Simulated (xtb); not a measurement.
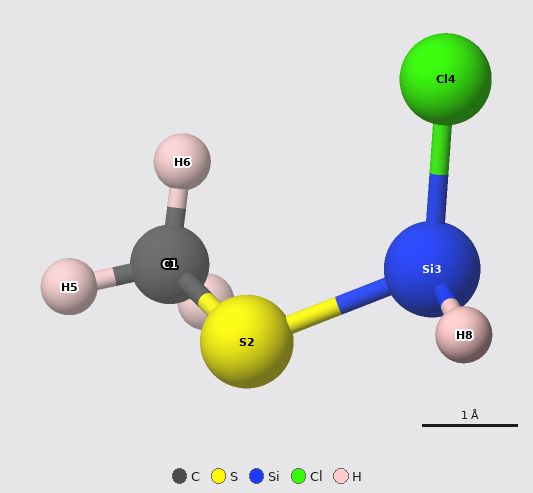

**Figure 1.** The structure (ball-and-stick view, seen at a tilt; atoms are numbered from 1 in the order of the input). Bond lengths as drawn: Cl–Si 2.04 Å, C–H 1.09 Å, C–S 1.82 Å, H–Si 1.47 Å and S–Si 2.10 Å.

## Frequency calculation of CH4ClSSi

CH4ClSSi, multiplicity 2, SMILES CS[SiH]Cl, computed with GFN1-xTB (xtb 6.7.1 later snapshot).

The geometry was optimised with GFN1-xTB.

**The program's output**
```
* xtb version 6.7.1
   ID    Z sym.   atoms
    1    6 C      1
    2   16 S      2
    3   14 Si     3
    4   17 Cl     4
    5    1 H      5-8

           -------------------------------------------------
          |                Calculation Setup                |
           -------------------------------------------------

          program call               : xtb mol.xyz -I xcontrol --gfn 1 --hess -u 1 -P 1
          coordinate file            : mol.xyz
          omp threads                :                     1

           -------------------------------------------------
          |                 G F N 1 - x T B                 |
           -------------------------------------------------

      * Hamiltonian:
        H0-scaling (s, p, d)           1.850000    2.250000    2.000000
        zeta-weighting                 0.000000
      * Dispersion:
        s8                             2.400000
        a1                             0.630000
        a2                             5.000000
        s9                             0.000000
      * Repulsion:
        kExp                           1.500000
        rExp                           1.000000
      * Coulomb:
        alpha                          2.000000
        third order                    atomic
        anisotropic                    false
      * Halogen bond correction:
        rad-scale                      1.300000
        damping                        0.440000

          ...................................................
          :                      SETUP                      :
          :.................................................:
          :  # basis functions                  42          :
          :  # atomic orbitals                  39          :
          :  # shells                           19          :
          :  # electrons                        25          :
          :  # halogen bonds                     1          :
          :  max. iterations                   250          :
          :  Hamiltonian                  GFN1-xTB          :
          :  restarted?                      false          :
          :  GBSA solvation                  false          :
          :  PC potential                    false          :
          :  electronic temp.          300.0000000     K    :
          :  accuracy                    1.0000000          :
          :  -> integral cutoff          0.2500000E+02      :
          :  -> integral neglect         0.1000000E-07      :
          :  -> SCF convergence          0.1000000E-05 Eh   :
          :  -> wf. convergence          0.2000000E-04 e    :
          :  Broyden damping             0.4000000          :
          :  net charge                          0          :
          :  unpaired electrons                  1          :
          ...................................................

 iter      E             dE          RMSdq      gap      omega  full diag
   1    -14.1660901 -0.141661E+02  0.626E+00    3.41       0.0  T
   2    -14.1906928 -0.246027E-01  0.376E+00    2.77       1.0  T
   3    -14.1851917  0.550114E-02  0.135E+00    3.17       1.0  T
   4    -14.1943357 -0.914399E-02  0.181E-01    2.96       1.0  T
   5    -14.1944292 -0.934990E-04  0.257E-02    2.99       1.4  T
   6    -14.1944313 -0.209903E-05  0.834E-03    2.99       4.2  T
   7    -14.1944314 -0.147470E-06  0.233E-03    2.99      15.2  T
   8    -14.1944314 -0.109202E-07  0.590E-04    2.98      59.9  T
   9    -14.1944314 -0.170748E-08  0.219E-04    2.98     161.7  T
  10    -14.1944314 -0.193889E-09  0.389E-05    2.98     909.7  T
  11    -14.1944314 -0.593481E-11  0.124E-05    2.98    2860.7  T

   *** convergence criteria satisfied after 11 iterations ***

         #    Occupation            Energy/Eh            Energy/eV
      -------------------------------------------------------------
         1        2.0000           -0.9054217             -24.6378
       ...           ...                  ...                  ...
         7        2.0000           -0.5035455             -13.7022
         8        2.0000           -0.4822548             -13.1228
         9        2.0000           -0.4805574             -13.0766
        10        2.0000           -0.4683962             -12.7457
        11        2.0000           -0.4351899             -11.8421
        12        2.0000           -0.4144749             -11.2784
        13        1.0000           -0.3179862              -8.6528 (HOMO)
        14                         -0.2083102              -5.6684 (LUMO)
        15                         -0.1747448              -4.7550
        16                         -0.1525054              -4.1499
        17                         -0.1119185              -3.0455
        18                         -0.0955336              -2.5996
       ...                                ...                  ...
        39                          1.2870551              35.0226
      -------------------------------------------------------------
                  HL-Gap            0.1096760 Eh            2.9844 eV
             Fermi-level           -0.3146894 Eh           -8.5631 eV

 SCC (total)                   0 d,  0 h,  0 min,  0.009 sec
 SCC setup                      ...        0 min,  0.000 sec (  0.984%)
 Dispersion                     ...        0 min,  0.000 sec (  0.409%)
 classical contributions        ...        0 min,  0.000 sec (  0.124%)
 integral evaluation            ...        0 min,  0.002 sec ( 21.634%)
 iterations                     ...        0 min,  0.003 sec ( 39.329%)
 molecular gradient             ...        0 min,  0.003 sec ( 34.464%)
 printout                       ...        0 min,  0.000 sec (  2.698%)

         :::::::::::::::::::::::::::::::::::::::::::::::::::::
         ::                     SUMMARY                     ::
         :::::::::::::::::::::::::::::::::::::::::::::::::::::
         :: total energy             -14.105947046931 Eh    ::
         :: gradient norm              0.000040131714 Eh/a0 ::
         :: HOMO-LUMO gap              2.984436842122 eV    ::
         ::.................................................::
         :: SCC energy               -14.194431431127 Eh    ::
         :: -> electrostatic           0.003806299588 Eh    ::
         :: repulsion energy           0.091827304896 Eh    ::
         :: dispersion energy         -0.003342920701 Eh    ::
         :: halogen bond corr.         0.000000000000 Eh    ::
         :: add. restraining           0.000000000000 Eh    ::
         :: total charge              -0.000000000000 e     ::
         :::::::::::::::::::::::::::::::::::::::::::::::::::::

           -------------------------------------------------
          |                Numerical Hessian                |
           -------------------------------------------------
step length          :   0.00500
SCC accuracy         :   0.30000
Hessian scale factor :   1.00000
frozen atoms in %    :   0.00000    0
RMS gradient         :   0.00004
estimated CPU  time      0.01 min

writing file <hessian>, containing the non-mass-weighted Hessian matrix in atomic units (Eₕ/Bohr²).

 projected vibrational frequencies (cm⁻¹)
eigval :       -0.00    -0.00    -0.00     0.00     0.00     0.00
eigval :       41.16    48.93   120.82   182.79   494.42   576.72
eigval :      590.40   674.00   763.75   955.34   961.26  1320.99
eigval :     1457.31  1458.70  2073.58  3049.07  3090.86  3107.94
           -------------------------------------------------
          |                Property Printout                |
           -------------------------------------------------

    * Orbital Energies and Occupations

         #    Occupation            Energy/Eh            Energy/eV
      -------------------------------------------------------------
         1        2.0000           -0.9054215             -24.6378
         2        2.0000           -0.8559290             -23.2910
         3        2.0000           -0.6367776             -17.3276
         4        2.0000           -0.5848276             -15.9140
         5        2.0000           -0.5363595             -14.5951
         6        2.0000           -0.5334995             -14.5173
         7        2.0000           -0.5035454             -13.7022
         8        2.0000           -0.4822547             -13.1228
         9        2.0000           -0.4805573             -13.0766
        10        2.0000           -0.4683961             -12.7457
        11        2.0000           -0.4351899             -11.8421
        12        2.0000           -0.4144748             -11.2784
        13        1.0000           -0.3179863              -8.6528 (HOMO)
        14                         -0.2083101              -5.6684 (LUMO)
        15                         -0.1747448              -4.7550
        16                         -0.1525054              -4.1499
        17                         -0.1119185              -3.0455
        18                         -0.0955336              -2.5996
        19                         -0.0748798              -2.0376
        20                         -0.0677819              -1.8444
        21                         -0.0510204              -1.3883
        22                         -0.0461779              -1.2566
        23                         -0.0416215              -1.1326
        24                         -0.0343450              -0.9346
       ...                                ...                  ...
        39                          1.2870551              35.0226
      -------------------------------------------------------------
                  HL-Gap            0.1096761 Eh            2.9844 eV
             Fermi-level           -0.3146894 Eh           -8.5631 eV

  Mulliken/CM5 charges         n(s)   n(p)   n(d)
     1     -0.00780 -0.13975   1.009  2.999  0.000
     2     -0.13269 -0.13294   1.893  4.238  0.002
     3      0.21838  0.06078   1.348  1.700  0.734
     4     -0.11793 -0.07480   1.892  5.222  0.004
     5      0.03420  0.08766   0.966  0.000  0.000
     6      0.03403  0.08748   0.966  0.000  0.000
     7      0.03002  0.08304   0.970  0.000  0.000
     8     -0.05821  0.02853   1.058  0.000  0.000

Wiberg/Mayer (AO) data.
largest (>0.10) Wiberg bond orders for each atom

 ---------------------------------------------------------------------------
     #   Z sym  total        # sym  WBO       # sym  WBO       # sym  WBO
 ---------------------------------------------------------------------------
     1   6      3.982 --     7      0.993     6      0.992     5      0.991
                             2      0.932
     2  16      2.385 --     3      1.354     1      0.932
     3  14      3.793 --     4      1.410     2      1.354     8      0.943
     4  17      1.482 --     3      1.410
     5   1      1.017 --     1      0.991
     6   1      1.009 --     1      0.992
     7   1      1.013 --     1      0.993
     8   1      1.012 --     3      0.943
 ---------------------------------------------------------------------------

Topologies differ in total number of bonds
Writing topology from bond orders to xtbtopo.mol

 dipole moment from electron density (au)
     X       Y       Z
  -0.4604   0.1686  -0.3239  total (Debye):    1.494

           -------------------------------------------------
          |               Frequency Printout                |
           -------------------------------------------------
 projected vibrational frequencies (cm⁻¹)
eigval :       -0.00    -0.00    -0.00     0.00     0.00     0.00
eigval :       41.16    48.93   120.82   182.79   494.42   576.72
eigval :      590.40   674.00   763.75   955.34   961.26  1320.99
eigval :     1457.31  1458.70  2073.58  3049.07  3090.86  3107.94
 reduced masses (amu)
    1:      5.38    2:     17.24    3:      9.00    4:     15.40    5:      7.98    6:      8.29
    7:      1.57    8:      1.79    9:      4.48   10:     10.76   11:     14.06   12:      3.56
Molecule has no symmetry elements
It seems to be the C1 point group
   13:      1.39   14:      1.18   15:      6.10   16:      1.17   17:      1.20   18:      1.17
   19:      1.06   20:      1.06   21:      1.04   22:      1.03   23:      1.10   24:      1.10
 IR intensities (km·mol⁻¹)
    1:      0.64    2:      0.01    3:      0.10    4:      0.06    5:      0.24    6:      0.21
    7:      1.28    8:      1.09    9:      3.19   10:      9.31   11:     62.26   12:    170.74
   13:    120.88   14:    272.26   15:      4.07   16:      8.45   17:      1.23   18:      0.41
   19:     10.51   20:      8.84   21:    302.12   22:     15.59   23:      8.69   24:      5.63
 Raman intensities (Ä⁴*amu⁻¹)
    1:      0.00    2:      0.00    3:      0.00    4:      0.00    5:      0.00    6:      0.00
    7:      0.00    8:      0.00    9:      0.00   10:      0.00   11:      0.00   12:      0.00
   13:      0.00   14:      0.00   15:      0.00   16:      0.00   17:      0.00   18:      0.00
   19:      0.00   20:      0.00   21:      0.00   22:      0.00   23:      0.00   24:      0.00
 output can be read by thermo (or use thermo option).
 writing <g98.out> molden fake output.
 recommended (thermochemical) frequency scaling factor: 1.0
           -------------------------------------------------
          |             Thermodynamic Functions             |
           -------------------------------------------------

c1  symmetry found (for desy threshold:  0.10E-01) used in thermo

          ...................................................
          :                      SETUP                      :
          :.................................................:
          :  # frequencies                          18      :
          :  # imaginary freq.                       0      :
          :  linear?                             false      :
          :  only rotor calc.                    false      :
          :  symmetry                               c1      :
          :  rotational number                       1      :
          :  scaling factor                  1.0000000      :
          :  rotor cutoff                   50.0000000 cm⁻¹ :
          :  imag. cutoff                  -20.0000000 cm⁻¹ :
          :.................................................:

    mode    ω/cm⁻¹     T·S(HO)/kcal·mol⁻¹    T·S(FR)/kcal·mol⁻¹   T·S(vib)
   ------------------------------------------------------------------------
       1     41.16    -1.55113 ( 31.47%)    -1.11367 ( 68.53%)    -1.25133
       2     48.93    -1.44900 ( 47.85%)    -1.06249 ( 52.15%)    -1.24742
       3    120.82    -0.92045 ( 97.15%)    -0.79500 (  2.85%)    -0.91687
       4    182.79    -0.68567 ( 99.44%)    -0.67241 (  0.56%)    -0.68560
   ------------------------------------------------------------------------

   temp. (K)  partition function   enthalpy   heat capacity  entropy
                                   cal/mol     cal/K/mol   cal/K/mol   J/K/mol
 298.15  VIB   139.                 2424.174     12.692     16.239
         ROT  0.202E+06              888.727      2.981     27.252
         INT  0.280E+08             3312.902     15.673     43.491
         TR   0.361E+26             1481.212      4.968     40.046
         TOT                        4794.1142    20.6408    83.5373   349.5200

       T/K    H(0)-H(T)+PV         H(T)/Eh          T*S/Eh         G(T)/Eh
   ------------------------------------------------------------------------
    298.15    0.763991E-02    0.554086E-01    0.396913E-01    0.157174E-01
   ------------------------------------------------------------------------

         :::::::::::::::::::::::::::::::::::::::::::::::::::::
         ::                  THERMODYNAMIC                  ::
         :::::::::::::::::::::::::::::::::::::::::::::::::::::
         :: total free energy         -14.090229664259 Eh   ::
         ::.................................................::
         :: total energy              -14.105947046932 Eh   ::
         :: zero point energy           0.047768731169 Eh   ::
         :: G(RRHO) w/o ZPVE           -0.032051348496 Eh   ::
         :: G(RRHO) contrib.            0.015717382674 Eh   ::
         :::::::::::::::::::::::::::::::::::::::::::::::::::::

           -------------------------------------------------
          | TOTAL ENERGY              -14.105947046932 Eh   |
          | TOTAL ENTHALPY            -14.050538408451 Eh   |
          | TOTAL FREE ENERGY         -14.090229664259 Eh   |
          | GRADIENT NORM               0.000040114339 Eh/α |
          | HOMO-LUMO GAP               2.984439691942 eV   |
           -------------------------------------------------

------------------------------------------------------------------------
------------------------------------------------------------------------
 total:
 *  cpu-time:     0 d,  0 h,  0 min,  0.332 sec
 * ratio c/w:     1.000 speedup
 SCF:
 *  cpu-time:     0 d,  0 h,  0 min,  0.009 sec
 * ratio c/w:     1.000 speedup
 analytical hessian:
 *  cpu-time:     0 d,  0 h,  0 min,  0.317 sec
 * ratio c/w:     1.000 speedup
```

**Standard error**
```
normal termination of xtb
```

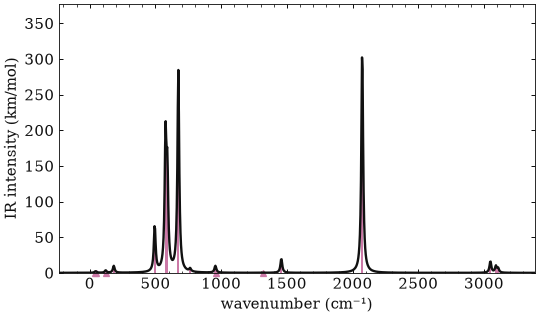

**Figure 2.** Harmonic infrared spectrum, unscaled: sticks (degenerate modes added up, dark ones marked on the axis) with a Lorentzian envelope of 16 cm⁻¹ full width, scaled to the tallest stick. 18 modes from 41 to 3108 cm⁻¹, none imaginary. The strongest line is at 2074 cm⁻¹ (302 km/mol).

This output came from the following input.

**The input (mol.xyz)**
```
8

C     -1.065900     0.933466     0.241134
S     -0.500661    -0.754821     0.627675
Si     1.039253    -1.285373    -0.705692
Cl     2.722051    -0.133774    -0.629304
H     -1.669013     1.250408     1.087661
H     -0.230765     1.619624     0.117979
H     -1.677425     0.937206    -0.658239
H      1.382469    -2.566736    -0.081226
```

**File xcontrol**
```
$symmetry
   desy=0.01
$end
```

Command:
```bash
xtb mol.xyz -I xcontrol --gfn 1 --hess -u 1 -P 1 > mol.out 2> xtb.err
```

**Summary**

| quantity | value |
| --- | --- |
| outcome | converged |
| electrons treated | 25 |
| total energy | −14.105947 hartree |
| dispersion energy | −0.003343 hartree |
| basis functions | 42 |
| zero-point energy | 0.047769 hartree |
| dipole moment | 1.49 D |
| wavenumbers, lowest and highest | 41 and 3108 cm⁻¹ |
| hardware | 1 thread of Arm Neoverse V1, 24 GiB of memory available, shared host |
| peak memory | 0.073 GiB |

Settings chosen away from the usual ones: method = gfn1-xtb; task = frequencies; x = {"symmetry_threshold": 0.01}; geo = {"prev": "A"}. The record of the run, not the program, notes: no spin polarisation: high-spin states lie too high.
